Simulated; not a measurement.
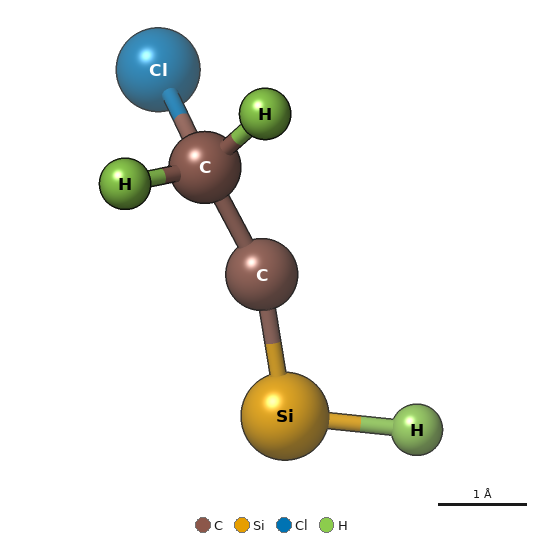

Distant atoms are faded towards the background colour. Computed geometry: PBE-D4/def2-SVP optimisation. No frequency run is at hand to confirm it as a minimum. Masses are those of the most abundant isotopes; constants are for the rigid equilibrium geometry.

Question: Classify the rotor and give the rotational constants (cm⁻¹).

Answer: An asymmetric top (C1): A = 0.656, B = 0.0555, C = 0.0524 cm⁻¹. Ray's parameter κ is −0.99, close to the prolate limit.

The calculation behind this (7 atoms in its input) needed 20 s of wall time on 2 threads of AMD EPYC 9R45. The host was shared with other jobs. The program was a development build.
